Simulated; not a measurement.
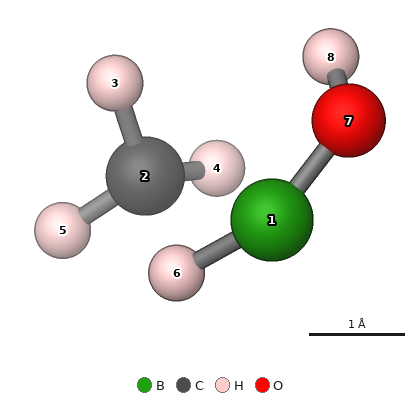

*The input geometry (ball-and-stick view, seen at a tilt; atoms are numbered from 1 in the order of the input).*

Bond lengths as drawn: B–H 1.25 Å, B–O 1.32 Å, C–H 1.10 Å and H–O 0.97 Å.

**Run report: CH₅BO, molecular dynamics (part 1 of 3)**

CH₅BO, computed with RKS PBE0-D4/def2-SVP.

It belongs to a series of runs on one base structure; here: dynamics from the highest image of the converged band. Figures and captions count atoms from 1; the log counts them from 0 in places.

## Input file
```yaml
crystal:
  periodic: [false, false, false]
  atoms:
    - { symbol: B, position_ang: [0.136462, 0.34623, -0.546812] }
    - { symbol: C, position_ang: [0.825882, -0.009844, 1.397899] }
    - { symbol: H, position_ang: [-0.125824, 0.195695, 1.912222] }
    - { symbol: H, position_ang: [1.024305, -1.085373, 1.270228] }
    - { symbol: H, position_ang: [1.658999, 0.471142, 1.930566] }
    - { symbol: H, position_ang: [1.053967, 0.816004, 0.156401] }
    - { symbol: O, position_ang: [-0.863697, -0.518484, -0.607938] }
    - { symbol: H, position_ang: [-1.032995, -1.062069, 0.176236] }
basis:
  gaussian: { orbitals: def2-SVP }
hamiltonian:
  xc: pbe0
  dispersion: d4
md:
  timestep: 0.5
  n_steps: 200
  ensemble: nve
  temperature: 300.0
  initial_velocities: maxwell_boltzmann
  seed: 11354
```

Launch command:
```bash
dft run input.yaml --threads 1 --pin off --max-ram 2048MiB --backend cpu --events-out ev --progress --plain --runs-dir out
```

## Output
```
Engine: dft, aarch64-unknown-linux-gnu
Functional definition: PBE0
  parameter a = 0.25
  parameter kappa = 0.804
  parameter beta = 0.06672455060314922
  exchange = (1 - a)*pbe_x(kappa = kappa, mu = beta*pi^2/3) + a*exact_x
  correlation = pbe_c(beta = beta)
747 factors; integrals over basis functions are off by at most 3.3e-4 eV
mean field evaluation 1: about -3824.8368 eV, gradient 5.4e1 eV
mean field evaluation 2: about -3817.5995 eV, gradient 7.5e1 eV
mean field evaluation 4: about -3831.4027 eV, gradient 2.7e0 eV
mean field evaluation 8: about -3831.4258 eV, gradient 3.4e-2 eV
mean field -3831.42581988 eV, -140.8023018470 hartree, gradient 2.0e-5 eV, S^2 0.000000; 0 other end points of the search recorded, 0 dependent functions left out
the calculation of the forces begins
reference -3831.42584250 eV, -140.8023026780 hartree; 12, 12 occupied and 55, 55 virtual orbitals, 747 factors
md step     0: t =     0.00 fs  T =   300.0 K  F+E_penalty+E_count = -3831.50611030 eV  E_kin = 0.232668 eV  conserved = -3831.27344230 eV  (23 SCF iters)
these checks for a lower state are left out or cut short: starts, cluster_reference, orbital_swaps, neighbouring_geometries, increment
747 factors; integrals over basis functions are off by at most 3.1e-4 eV
mean field evaluation 16: about -3831.4179 eV, gradient 3.1e-3 eV
mean field -3831.41916195 eV, -140.8020571723 hartree, gradient 3.2e-5 eV, S^2 0.000000; 0 other end points of the search recorded, 0 dependent functions left out
the calculation of the forces begins
reference -3831.41918461 eV, -140.8020580052 hartree; 12, 12 occupied and 55, 55 virtual orbitals, 747 factors
md step     1: t =     0.50 fs  T =   291.6 K  F+E_penalty+E_count = -3831.49948319 eV  E_kin = 0.226190 eV  conserved = -3831.27329291 eV  (25 SCF iters, 3 dispersion substeps)
[... from here on the SCF iterations and repeated set-up lines of each step are left out, up to the last step ...]
md step     2: t =     1.00 fs  T =   269.3 K  F+E_penalty+E_count = -3831.48180304 eV  E_kin = 0.208893 eV  conserved = -3831.27291024 eV  (25 SCF iters, 3 dispersion substeps)
md step     3: t =     1.50 fs  T =   240.6 K  F+E_penalty+E_count = -3831.45903709 eV  E_kin = 0.186597 eV  conserved = -3831.27243986 eV  (25 SCF iters, 3 dispersion substeps)
md step     4: t =     2.00 fs  T =   214.6 K  F+E_penalty+E_count = -3831.43852825 eV  E_kin = 0.166474 eV  conserved = -3831.27205437 eV  (25 SCF iters, 3 dispersion substeps)
md step     5: t =     2.50 fs  T =   199.1 K  F+E_penalty+E_count = -3831.42628816 eV  E_kin = 0.154394 eV  conserved = -3831.27189456 eV  (25 SCF iters, 3 dispersion substeps)
md step     6: t =     3.00 fs  T =   197.0 K  F+E_penalty+E_count = -3831.42480403 eV  E_kin = 0.152788 eV  conserved = -3831.27201582 eV  (25 SCF iters, 3 dispersion substeps)
md step     7: t =     3.50 fs  T =   206.1 K  F+E_penalty+E_count = -3831.43218845 eV  E_kin = 0.159825 eV  conserved = -3831.27236310 eV  (25 SCF iters, 3 dispersion substeps)
md step     8: t =     4.00 fs  T =   219.5 K  F+E_penalty+E_count = -3831.44304270 eV  E_kin = 0.170252 eV  conserved = -3831.27279102 eV  (25 SCF iters, 3 dispersion substeps)
md step     9: t =     4.50 fs  T =   229.0 K  F+E_penalty+E_count = -3831.45072803 eV  E_kin = 0.177610 eV  conserved = -3831.27311852 eV  (25 SCF iters, 3 dispersion substeps)
md step    10: t =     5.00 fs  T =   228.2 K  F+E_penalty+E_count = -3831.45018958 eV  E_kin = 0.176991 eV  conserved = -3831.27319819 eV  (25 SCF iters, 3 dispersion substeps)
md step    11: t =     5.50 fs  T =   215.7 K  F+E_penalty+E_count = -3831.44023314 eV  E_kin = 0.167250 eV  conserved = -3831.27298287 eV  (25 SCF iters, 3 dispersion substeps)
md step    12: t =     6.00 fs  T =   195.5 K  F+E_penalty+E_count = -3831.42421720 eV  E_kin = 0.151653 eV  conserved = -3831.27256377 eV  (25 SCF iters, 3 dispersion substeps)
md step    13: t =     6.50 fs  T =   176.0 K  F+E_penalty+E_count = -3831.40861590 eV  E_kin = 0.136477 eV  conserved = -3831.27213876 eV  (25 SCF iters, 3 dispersion substeps)
md step    14: t =     7.00 fs  T =   165.2 K  F+E_penalty+E_count = -3831.39999584 eV  E_kin = 0.128098 eV  conserved = -3831.27189793 eV  (25 SCF iters, 3 dispersion substeps)
md step    15: t =     7.50 fs  T =   167.9 K  F+E_penalty+E_count = -3831.40213526 eV  E_kin = 0.130233 eV  conserved = -3831.27190192 eV  (25 SCF iters, 3 dispersion substeps)
md step    16: t =     8.00 fs  T =   184.4 K  F+E_penalty+E_count = -3831.41506688 eV  E_kin = 0.143003 eV  conserved = -3831.27206375 eV  (25 SCF iters, 3 dispersion substeps)
md step    17: t =     8.50 fs  T =   211.6 K  F+E_penalty+E_count = -3831.43633029 eV  E_kin = 0.164087 eV  conserved = -3831.27224376 eV  (25 SCF iters, 3 dispersion substeps)
md step    18: t =     9.00 fs  T =   245.9 K  F+E_penalty+E_count = -3831.46309288 eV  E_kin = 0.190742 eV  conserved = -3831.27235057 eV  (25 SCF iters, 3 dispersion substeps)
md step    19: t =     9.50 fs  T =   285.3 K  F+E_penalty+E_count = -3831.49362628 eV  E_kin = 0.221258 eV  conserved = -3831.27236820 eV  (24 SCF iters, 3 dispersion substeps)
md step    20: t =    10.00 fs  T =   329.2 K  F+E_penalty+E_count = -3831.52765172 eV  E_kin = 0.255329 eV  conserved = -3831.27232249 eV  (24 SCF iters, 3 dispersion substeps)
md step    21: t =    10.50 fs  T =   378.8 K  F+E_penalty+E_count = -3831.56599247 eV  E_kin = 0.293749 eV  conserved = -3831.27224354 eV  (24 SCF iters, 3 dispersion substeps)
md step    22: t =    11.00 fs  T =   435.7 K  F+E_penalty+E_count = -3831.61010833 eV  E_kin = 0.337950 eV  conserved = -3831.27215860 eV  (24 SCF iters, 3 dispersion substeps)
md step    23: t =    11.50 fs  T =   502.3 K  F+E_penalty+E_count = -3831.66166147 eV  E_kin = 0.389547 eV  conserved = -3831.27211492 eV  (24 SCF iters, 3 dispersion substeps)
md step    24: t =    12.00 fs  T =   579.7 K  F+E_penalty+E_count = -3831.72180682 eV  E_kin = 0.449598 eV  conserved = -3831.27220898 eV  (24 SCF iters, 3 dispersion substeps)
md step    25: t =    12.50 fs  T =   666.9 K  F+E_penalty+E_count = -3831.78980660 eV  E_kin = 0.517214 eV  conserved = -3831.27259244 eV  (24 SCF iters, 3 dispersion substeps)
md step    26: t =    13.00 fs  T =   757.5 K  F+E_penalty+E_count = -3831.86095023 eV  E_kin = 0.587525 eV  conserved = -3831.27342559 eV  (24 SCF iters, 3 dispersion substeps)
md step    27: t =    13.50 fs  T =   837.8 K  F+E_penalty+E_count = -3831.92454471 eV  E_kin = 0.649783 eV  conserved = -3831.27476214 eV  (24 SCF iters, 3 dispersion substeps)
md step    28: t =    14.00 fs  T =   886.1 K  F+E_penalty+E_count = -3831.96363075 eV  E_kin = 0.687257 eV  conserved = -3831.27637373 eV  (23 SCF iters, 3 dispersion substeps)
md step    29: t =    14.50 fs  T =   878.3 K  F+E_penalty+E_count = -3831.95870599 eV  E_kin = 0.681162 eV  conserved = -3831.27754422 eV  (23 SCF iters, 3 dispersion substeps)
md step    30: t =    15.00 fs  T =   801.5 K  F+E_penalty+E_count = -3831.89866141 eV  E_kin = 0.621580 eV  conserved = -3831.27708118 eV  (23 SCF iters, 3 dispersion substeps)
md step    31: t =    15.50 fs  T =   675.8 K  F+E_penalty+E_count = -3831.79834730 eV  E_kin = 0.524146 eV  conserved = -3831.27420091 eV  (24 SCF iters, 3 dispersion substeps)
md step    32: t =    16.00 fs  T =   563.7 K  F+E_penalty+E_count = -3831.70730231 eV  E_kin = 0.437173 eV  conserved = -3831.27012921 eV  (23 SCF iters, 3 dispersion substeps)
md step    33: t =    16.50 fs  T =   542.0 K  F+E_penalty+E_count = -3831.68855064 eV  E_kin = 0.420367 eV  conserved = -3831.26818398 eV  (25 SCF iters, 3 dispersion substeps)
md step    34: t =    17.00 fs  T =   645.6 K  F+E_penalty+E_count = -3831.77099485 eV  E_kin = 0.500664 eV  conserved = -3831.27033059 eV  (26 SCF iters, 3 dispersion substeps)
md step    35: t =    17.50 fs  T =   835.7 K  F+E_penalty+E_count = -3831.92263857 eV  E_kin = 0.648104 eV  conserved = -3831.27453433 eV  (25 SCF iters, 3 dispersion substeps)
md step    36: t =    18.00 fs  T =  1033.1 K  F+E_penalty+E_count = -3832.07866954 eV  E_kin = 0.801210 eV  conserved = -3831.27745911 eV  (25 SCF iters, 3 dispersion substeps)
md step    37: t =    18.50 fs  T =  1175.3 K  F+E_penalty+E_count = -3832.18943567 eV  E_kin = 0.911494 eV  conserved = -3831.27794200 eV  (26 SCF iters, 3 dispersion substeps)
md step    38: t =    19.00 fs  T =  1242.4 K  F+E_penalty+E_count = -3832.24037201 eV  E_kin = 0.963541 eV  conserved = -3831.27683082 eV  (26 SCF iters, 3 dispersion substeps)
md step    39: t =    19.50 fs  T =  1246.9 K  F+E_penalty+E_count = -3832.24232922 eV  E_kin = 0.967023 eV  conserved = -3831.27530608 eV  (24 SCF iters, 3 dispersion substeps)
md step    40: t =    20.00 fs  T =  1213.0 K  F+E_penalty+E_count = -3832.21477376 eV  E_kin = 0.940736 eV  conserved = -3831.27403738 eV  (26 SCF iters, 3 dispersion substeps)
md step    41: t =    20.50 fs  T =  1163.0 K  F+E_penalty+E_count = -3832.17518226 eV  E_kin = 0.901983 eV  conserved = -3831.27319909 eV  (26 SCF iters, 3 dispersion substeps)
md step    42: t =    21.00 fs  T =  1112.6 K  F+E_penalty+E_count = -3832.13562315 eV  E_kin = 0.862911 eV  conserved = -3831.27271249 eV  (26 SCF iters, 3 dispersion substeps)
md step    43: t =    21.50 fs  T =  1071.4 K  F+E_penalty+E_count = -3832.10338636 eV  E_kin = 0.830969 eV  conserved = -3831.27241695 eV  (26 SCF iters, 3 dispersion substeps)
md step    44: t =    22.00 fs  T =  1045.6 K  F+E_penalty+E_count = -3832.08309992 eV  E_kin = 0.810943 eV  conserved = -3831.27215656 eV  (26 SCF iters, 3 dispersion substeps)
md step    45: t =    22.50 fs  T =  1040.7 K  F+E_penalty+E_count = -3832.07895428 eV  E_kin = 0.807120 eV  conserved = -3831.27183378 eV  (26 SCF iters, 3 dispersion substeps)
md step    46: t =    23.00 fs  T =  1063.3 K  F+E_penalty+E_count = -3832.09612618 eV  E_kin = 0.824667 eV  conserved = -3831.27145951 eV  (26 SCF iters, 3 dispersion substeps)
md step    47: t =    23.50 fs  T =  1121.0 K  F+E_penalty+E_count = -3832.14054847 eV  E_kin = 0.869370 eV  conserved = -3831.27117835 eV  (26 SCF iters, 3 dispersion substeps)
md step    48: t =    24.00 fs  T =  1219.0 K  F+E_penalty+E_count = -3832.21664183 eV  E_kin = 0.945416 eV  conserved = -3831.27122598 eV  (26 SCF iters, 3 dispersion substeps)
md step    49: t =    24.50 fs  T =  1356.3 K  F+E_penalty+E_count = -3832.32371351 eV  E_kin = 1.051895 eV  conserved = -3831.27181811 eV  (26 SCF iters, 3 dispersion substeps)
md step    50: t =    25.00 fs  T =  1521.1 K  F+E_penalty+E_count = -3832.45275820 eV  E_kin = 1.179703 eV  conserved = -3831.27305501 eV  (25 SCF iters, 3 dispersion substeps)
md step    51: t =    25.50 fs  T =  1689.5 K  F+E_penalty+E_count = -3832.58520816 eV  E_kin = 1.310297 eV  conserved = -3831.27491114 eV  (25 SCF iters, 3 dispersion substeps)
md step    52: t =    26.00 fs  T =  1826.7 K  F+E_penalty+E_count = -3832.69392847 eV  E_kin = 1.416707 eV  conserved = -3831.27722167 eV  (26 SCF iters, 3 dispersion substeps)
md step    53: t =    26.50 fs  T =  1892.0 K  F+E_penalty+E_count = -3832.74682056 eV  E_kin = 1.467356 eV  conserved = -3831.27946455 eV  (26 SCF iters, 3 dispersion substeps)
md step    54: t =    27.00 fs  T =  1851.3 K  F+E_penalty+E_count = -3832.71615589 eV  E_kin = 1.435795 eV  conserved = -3831.28036063 eV  (26 SCF iters, 3 dispersion substeps)
md step    55: t =    27.50 fs  T =  1702.3 K  F+E_penalty+E_count = -3832.59833079 eV  E_kin = 1.320269 eV  conserved = -3831.27806140 eV  (27 SCF iters, 3 dispersion substeps)
md step    56: t =    28.00 fs  T =  1504.0 K  F+E_penalty+E_count = -3832.43869269 eV  E_kin = 1.166481 eV  conserved = -3831.27221209 eV  (27 SCF iters, 3 dispersion substeps)
md step    57: t =    28.50 fs  T =  1372.0 K  F+E_penalty+E_count = -3832.33072859 eV  E_kin = 1.064049 eV  conserved = -3831.26667987 eV  (27 SCF iters, 3 dispersion substeps)
md step    58: t =    29.00 fs  T =  1405.4 K  F+E_penalty+E_count = -3832.35695210 eV  E_kin = 1.089982 eV  conserved = -3831.26697020 eV  (24 SCF iters, 3 dispersion substeps)
md step    59: t =    29.50 fs  T =  1598.9 K  F+E_penalty+E_count = -3832.51292351 eV  E_kin = 1.240075 eV  conserved = -3831.27284838 eV  (27 SCF iters, 3 dispersion substeps)
md step    60: t =    30.00 fs  T =  1846.3 K  F+E_penalty+E_count = -3832.71058228 eV  E_kin = 1.431917 eV  conserved = -3831.27866535 eV  (27 SCF iters, 3 dispersion substeps)
md step    61: t =    30.50 fs  T =  2032.0 K  F+E_penalty+E_count = -3832.85672437 eV  E_kin = 1.575962 eV  conserved = -3831.28076274 eV  (27 SCF iters, 3 dispersion substeps)
md step    62: t =    31.00 fs  T =  2101.6 K  F+E_penalty+E_count = -3832.90953569 eV  E_kin = 1.629891 eV  conserved = -3831.27964482 eV  (27 SCF iters, 3 dispersion substeps)
md step    63: t =    31.50 fs  T =  2062.8 K  F+E_penalty+E_count = -3832.87699890 eV  E_kin = 1.599813 eV  conserved = -3831.27718554 eV  (27 SCF iters, 3 dispersion substeps)
md step    64: t =    32.00 fs  T =  1955.3 K  F+E_penalty+E_count = -3832.79118197 eV  E_kin = 1.516476 eV  conserved = -3831.27470645 eV  (25 SCF iters, 3 dispersion substeps)
md step    65: t =    32.50 fs  T =  1824.3 K  F+E_penalty+E_count = -3832.68761365 eV  E_kin = 1.414825 eV  conserved = -3831.27278850 eV  (25 SCF iters, 3 dispersion substeps)
md step    66: t =    33.00 fs  T =  1706.4 K  F+E_penalty+E_count = -3832.59504177 eV  E_kin = 1.323453 eV  conserved = -3831.27158882 eV  (25 SCF iters, 3 dispersion substeps)
md step    67: t =    33.50 fs  T =  1625.9 K  F+E_penalty+E_count = -3832.53200310 eV  E_kin = 1.260970 eV  conserved = -3831.27103341 eV  (25 SCF iters, 3 dispersion substeps)
md step    68: t =    34.00 fs  T =  1594.2 K  F+E_penalty+E_count = -3832.50734159 eV  E_kin = 1.236412 eV  conserved = -3831.27092932 eV  (25 SCF iters, 3 dispersion substeps)
md step    69: t =    34.50 fs  T =  1614.0 K  F+E_penalty+E_count = -3832.52285925 eV  E_kin = 1.251774 eV  conserved = -3831.27108541 eV  (26 SCF iters, 3 dispersion substeps)
md step    70: t =    35.00 fs  T =  1682.3 K  F+E_penalty+E_count = -3832.57615519 eV  E_kin = 1.304739 eV  conserved = -3831.27141571 eV  (26 SCF iters, 3 dispersion substeps)
md step    71: t =    35.50 fs  T =  1792.2 K  F+E_penalty+E_count = -3832.66196776 eV  E_kin = 1.389992 eV  conserved = -3831.27197601 eV  (25 SCF iters, 3 dispersion substeps)
md step    72: t =    36.00 fs  T =  1932.1 K  F+E_penalty+E_count = -3832.77141950 eV  E_kin = 1.498484 eV  conserved = -3831.27293562 eV  (25 SCF iters, 3 dispersion substeps)
md step    73: t =    36.50 fs  T =  2082.6 K  F+E_penalty+E_count = -3832.88969586 eV  E_kin = 1.615199 eV  conserved = -3831.27449706 eV  (25 SCF iters, 3 dispersion substeps)
md step    74: t =    37.00 fs  T =  2213.7 K  F+E_penalty+E_count = -3832.99356592 eV  E_kin = 1.716840 eV  conserved = -3831.27672594 eV  (25 SCF iters, 3 dispersion substeps)
md step    75: t =    37.50 fs  T =  2285.1 K  F+E_penalty+E_count = -3833.05148247 eV  E_kin = 1.772269 eV  conserved = -3831.27921382 eV  (26 SCF iters, 3 dispersion substeps)
md step    76: t =    38.00 fs  T =  2257.2 K  F+E_penalty+E_count = -3833.03125502 eV  E_kin = 1.750618 eV  conserved = -3831.28063666 eV  (26 SCF iters, 3 dispersion substeps)
md step    77: t =    38.50 fs  T =  2117.0 K  F+E_penalty+E_count = -3832.92074552 eV  E_kin = 1.641828 eV  conserved = -3831.27891771 eV  (23 SCF iters, 3 dispersion substeps)
md step    78: t =    39.00 fs  T =  1912.5 K  F+E_penalty+E_count = -3832.75652413 eV  E_kin = 1.483221 eV  conserved = -3831.27330331 eV  (27 SCF iters, 3 dispersion substeps)
md step    79: t =    39.50 fs  T =  1755.5 K  F+E_penalty+E_count = -3832.62893701 eV  E_kin = 1.361520 eV  conserved = -3831.26741693 eV  (25 SCF iters, 3 dispersion substeps)
md step    80: t =    40.00 fs  T =  1752.1 K  F+E_penalty+E_count = -3832.62597863 eV  E_kin = 1.358881 eV  conserved = -3831.26709740 eV  (27 SCF iters, 3 dispersion substeps)
md step    81: t =    40.50 fs  T =  1908.0 K  F+E_penalty+E_count = -3832.75234645 eV  E_kin = 1.479730 eV  conserved = -3831.27261628 eV  (26 SCF iters, 3 dispersion substeps)
md step    82: t =    41.00 fs  T =  2124.0 K  F+E_penalty+E_count = -3832.92563572 eV  E_kin = 1.647306 eV  conserved = -3831.27832942 eV  (26 SCF iters, 3 dispersion substeps)
md step    83: t =    41.50 fs  T =  2287.2 K  F+E_penalty+E_count = -3833.05423714 eV  E_kin = 1.773860 eV  conserved = -3831.28037705 eV  (25 SCF iters, 3 dispersion substeps)
md step    84: t =    42.00 fs  T =  2343.2 K  F+E_penalty+E_count = -3833.09658831 eV  E_kin = 1.817329 eV  conserved = -3831.27925931 eV  (27 SCF iters, 3 dispersion substeps)
md step    85: t =    42.50 fs  T =  2299.1 K  F+E_penalty+E_count = -3833.06003007 eV  E_kin = 1.783109 eV  conserved = -3831.27692140 eV  (27 SCF iters, 3 dispersion substeps)
md step    86: t =    43.00 fs  T =  2191.5 K  F+E_penalty+E_count = -3832.97432204 eV  E_kin = 1.699657 eV  conserved = -3831.27466520 eV  (27 SCF iters, 3 dispersion substeps)
md step    87: t =    43.50 fs  T =  2060.9 K  F+E_penalty+E_count = -3832.87135816 eV  E_kin = 1.598390 eV  conserved = -3831.27296837 eV  (27 SCF iters, 3 dispersion substeps)
md step    88: t =    44.00 fs  T =  1940.0 K  F+E_penalty+E_count = -3832.77644150 eV  E_kin = 1.504555 eV  conserved = -3831.27188607 eV  (27 SCF iters, 3 dispersion substeps)
md step    89: t =    44.50 fs  T =  1850.3 K  F+E_penalty+E_count = -3832.70633819 eV  E_kin = 1.435021 eV  conserved = -3831.27131676 eV  (27 SCF iters, 3 dispersion substeps)
md step    90: t =    45.00 fs  T =  1803.9 K  F+E_penalty+E_count = -3832.67016829 eV  E_kin = 1.399048 eV  conserved = -3831.27111984 eV  (27 SCF iters, 3 dispersion substeps)
md step    91: t =    45.50 fs  T =  1805.2 K  F+E_penalty+E_count = -3832.67121431 eV  E_kin = 1.400031 eV  conserved = -3831.27118348 eV  (27 SCF iters, 3 dispersion substeps)
md step    92: t =    46.00 fs  T =  1852.9 K  F+E_penalty+E_count = -3832.70849682 eV  E_kin = 1.437025 eV  conserved = -3831.27147148 eV  (27 SCF iters, 3 dispersion substeps)
md step    93: t =    46.50 fs  T =  1940.9 K  F+E_penalty+E_count = -3832.77732278 eV  E_kin = 1.505287 eV  conserved = -3831.27203576 eV  (27 SCF iters, 3 dispersion substeps)
md step    94: t =    47.00 fs  T =  2057.4 K  F+E_penalty+E_count = -3832.86859743 eV  E_kin = 1.595606 eV  conserved = -3831.27299186 eV  (27 SCF iters, 3 dispersion substeps)
md step    95: t =    47.50 fs  T =  2182.8 K  F+E_penalty+E_count = -3832.96735209 eV  E_kin = 1.692897 eV  conserved = -3831.27445522 eV  (24 SCF iters, 3 dispersion substeps)
md step    96: t =    48.00 fs  T =  2288.9 K  F+E_penalty+E_count = -3833.05157820 eV  E_kin = 1.775170 eV  conserved = -3831.27640867 eV  (25 SCF iters, 3 dispersion substeps)
md step    97: t =    48.50 fs  T =  2340.2 K  F+E_penalty+E_count = -3833.09344952 eV  E_kin = 1.814995 eV  conserved = -3831.27845410 eV  (27 SCF iters, 3 dispersion substeps)
md step    98: t =    49.00 fs  T =  2304.2 K  F+E_penalty+E_count = -3833.06656987 eV  E_kin = 1.787072 eV  conserved = -3831.27949820 eV  (27 SCF iters, 3 dispersion substeps)
md step    99: t =    49.50 fs  T =  2172.7 K  F+E_penalty+E_count = -3832.96298359 eV  E_kin = 1.685065 eV  conserved = -3831.27791901 eV  (27 SCF iters, 3 dispersion substeps)
md step   100: t =    50.00 fs  T =  1988.7 K  F+E_penalty+E_count = -3832.81548579 eV  E_kin = 1.542318 eV  conserved = -3831.27316749 eV  (27 SCF iters, 3 dispersion substeps)
md step   101: t =    50.50 fs  T =  1847.3 K  F+E_penalty+E_count = -3832.70085101 eV  E_kin = 1.432711 eV  conserved = -3831.26814000 eV  (27 SCF iters, 3 dispersion substeps)
md step   102: t =    51.00 fs  T =  1839.8 K  F+E_penalty+E_count = -3832.69456381 eV  E_kin = 1.426877 eV  conserved = -3831.26768698 eV  (26 SCF iters, 3 dispersion substeps)
```

The PBE0-D4/def2-SVP dynamics run behind this (8 atoms in its input) took 4.1 min of wall time on one thread of Arm Neoverse V2, with a peak memory of 0.11 GiB. The host was shared, so the time is rough. The program was a development build.
